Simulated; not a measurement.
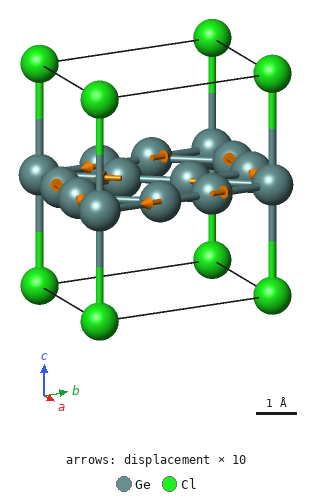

A relaxation of crystalline Ge7Cl (a generated structure, set up in P6/mmm) (coarse preliminary run). The starting structure is drawn; orange arrows show the displacements (the part carried along by the change of the cell is left out), magnified 10 times.

The picture is a ball-and-stick view of the cell of the calculation, seen slightly off an axis.

The calculation used DFT PBE, scalar-relativistic, plane waves, PAW. Set-up: plane-wave cutoff 420 eV; k-point mesh 3 × 3 × 4; occupations gaussian; smearing width 0.1 eV; no spin polarisation; cell and atoms relaxed; force threshold 0.04 eV/Å; at most 70 steps.

### Describe the change and its energy.

Over 11 accepted moves (13 points after the start) the energy falls by 2497 meV per atom. Largest force component: 6 eV/Å at the start, 0.026 eV/Å at the end. Pressure: 60.50 GPa at the start and 0.01 GPa at the end. The SCF was repeated twice at an unchanged geometry on a basis and grid sized afresh for the cell, which shifted the energy by 96.5 meV per atom at most. The largest moves relative to the cell, 0.070 Å, are those of Ge atoms. Cl stays in place. Cell: a = b 6.148 → 7.887 Å (+28.3 %), c 5.712 → 5.400 Å (−5.5 %). Volume +55.6 %. Among the contacts that change: Ge–Ge 1.839 → 2.500 Å, Ge–Ge 2.154 → 2.694 Å, Cl–Ge 2.856 → 2.700 Å. The space group stays P6/mmm (No. 191).

Run time: the PBE cell relaxation behind this (8 atoms in its input) needed 1.7 min of wall time on one thread of Arm Neoverse V2, with a peak memory of 0.54 GiB. Command: `dft run input.yaml --threads 1 --pin off --max-ram 2048MiB --backend cpu --events-out ev --progress --plain --runs-dir out`. The host was shared, and the program was a development build.
